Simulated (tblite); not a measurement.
# Energy and gradient calculation of C4H10P (charge −1)

The run: energy and gradient calculation of C4H10P, charge −1, multiplicity 3, SMILES CCC[P-]C. Method and program: GFN2-xTB, R-SCC (tblite 0.8.0).

The geometry is that of the parent species in another charge or spin state. The geometry comes from this level: GFN2-xTB.

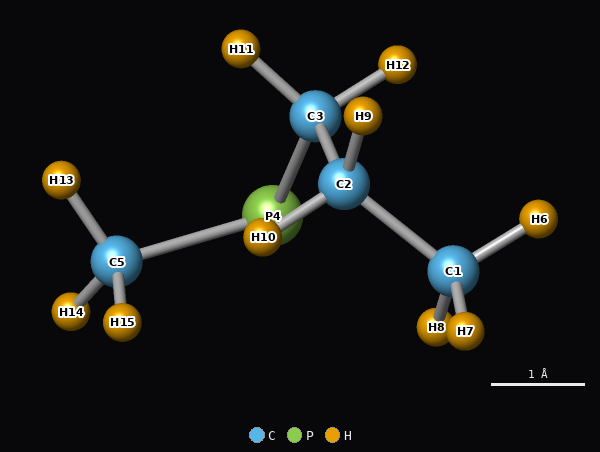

*The structure as given in the input (ball-and-stick view, seen at a tilt; atoms are numbered from 1 in the order of the input).*

Bond lengths as drawn: C–C 1.52 to 1.53 Å, C–H 1.09 to 1.10 Å and C–P 1.86 to 1.87 Å.

Input file (run.py)
```python
import json
import numpy as np
from ase import Atoms
from ase.units import Bohr
from tblite.ase import TBLite
from ase.units import kcal, mol as mol_
from ase.units import Debye

atoms = Atoms(["C", "C", "C", "P", "C", "H", "H", "H", "H", "H", "H", "H", "H", "H", "H"], positions=Bohr * np.array([
    [-1.436267, -0.358991, 3.426848],
    [0.931900, 0.316321, 1.947892],
    [1.400363, -1.570117, -0.188746],
    [-1.131908, -1.813022, -2.649169],
    [-0.516009, 1.309599, -4.161933],
    [-1.157533, -2.110333, 4.476024],
    [-1.967054, 1.135083, 4.748201],
    [-2.948748, -0.655565, 2.062768],
    [2.584238, 0.357612, 3.209360],
    [0.713731, 2.203629, 1.138447],
    [3.196869, -1.117849, -1.125956],
    [1.572328, -3.472825, 0.606489],
    [1.468412, 1.486855, -4.710161],
    [-1.688905, 1.401119, -5.851499],
    [-1.021435, 2.888484, -2.928565],
]))
start = atoms.get_positions()

atoms.calc = TBLite(
    method="GFN2-xTB",
    charge=-1,
    multiplicity=3,
    accuracy=0.1,
    verbosity=0,
)
print(f"Potential energy: {atoms.get_potential_energy() / (kcal / mol_):.6f} kcal/mol")
print(f"Dipole: {np.linalg.norm(atoms.get_dipole_moment()) / Debye:.4f} D")
print("Charges:", np.round(atoms.get_charges(), 4))
print("Forces (eV/angstrom):")
for a, F in zip(atoms, atoms.get_forces()):
    print(f"{a.symbol:<2} {F[0]:11.6f} {F[1]:11.6f} {F[2]:11.6f}")
json.dump(dict(energy=atoms.get_potential_energy(), forces=atoms.get_forces().tolist(), dipole=atoms.get_dipole_moment().tolist(), charges=atoms.get_charges().tolist(),
               symbols=atoms.get_chemical_symbols(), start=start.tolist(), final=atoms.positions.tolist()), open("results.json", "w"))
```

Hardware: 1 thread of Intel Xeon @ 2.50GHz (Skylake/Cascade Lake), 189 GiB of memory available, shared host.

Command:
```bash
python run.py
```

What the program printed
```
Potential energy: -10159.876726 kcal/mol
Dipole: 8.2913 D
Charges: [-0.0767 -0.0246  0.0084 -0.795  -0.007   0.0106 -0.0072  0.0472 -0.0297
  0.0011 -0.0367 -0.0152 -0.0315 -0.0136 -0.03  ]
Forces (eV/angstrom):
C     0.007439   -0.090217   -0.049330
C     0.381568    0.111024    0.253294
C     1.968606    1.441328    1.359703
P    -4.414528   -4.504532   -1.599801
C     1.310556    2.090526   -0.101987
H    -0.020429    0.022806   -0.027202
H     0.004872    0.007660    0.005813
H    -0.053191   -0.017434    0.023294
H     0.034792    0.117832    0.200632
H     0.018597    0.037246   -0.014786
H     0.492378    0.058049    0.144690
H    -0.059053   -0.014628   -0.054501
H     0.247400    0.436234   -0.157721
H    -0.007552   -0.069967    0.058344
H     0.088544    0.374073   -0.040440
```

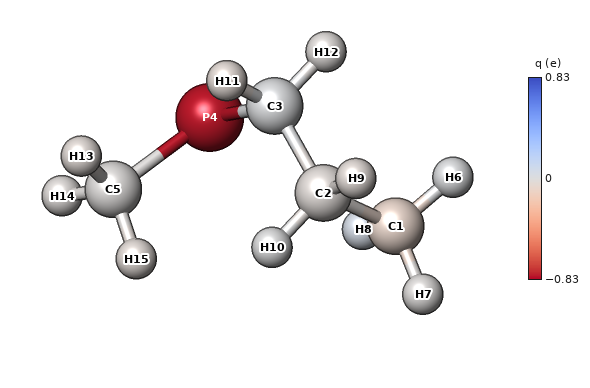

*Mulliken charges, as the colour of each atom (ball-and-stick view, seen at a tilt; atoms are numbered from 1 in the order of the input).*

By element: C −0.08 to +0.01, P −0.79 and H −0.04 to +0.05 e.

Summary

```csv
quantity,value
outcome,converged
total energy,−16.190794 hartree
largest force,6.507 eV/Å
wall time,0.52 s
peak memory,0.067 GiB
```

Notes

The record of the run, not the program, notes: no spin polarisation.
